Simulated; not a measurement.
# States layer by layer in Ca/Nb(100)

The density of states of Ca/Nb(100), projected onto the atoms of each layer (PBE, 5 × 5 k-points in the plane). Symbols along the top name the layers, the dashed line is the Fermi level. The brightest or darkest 1 % of values share one colour.

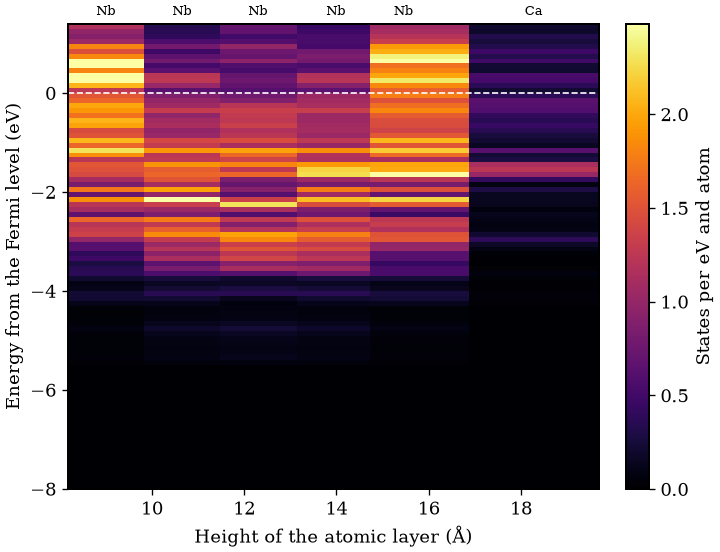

The filled Ca states in this window gather around −1.4 eV: 58 % of them lie within 0.75 eV of it. Within 1 eV of the Fermi level the Nb layer at 9.0 Å has the most states, 2.01 per eV and atom, and the Ca layer at 18.3 Å the fewest, 0.40. There is one Ca atom to 21.8 Å² of surface. Ca sits on the upper face alone, on top of metal atoms; whether it would rather sit elsewhere isn't told here. The lower face is bare. Only some of the empty bands were computed, so the map stops below the last of them and may lack states near its top.

Run time: 6.5 min on 4 threads of Arm Neoverse V1, shared host (relaxation of atoms and DOS, PBE, CaNb10, 22 atoms, k-mesh 5×5×1, cutoff 420 eV).
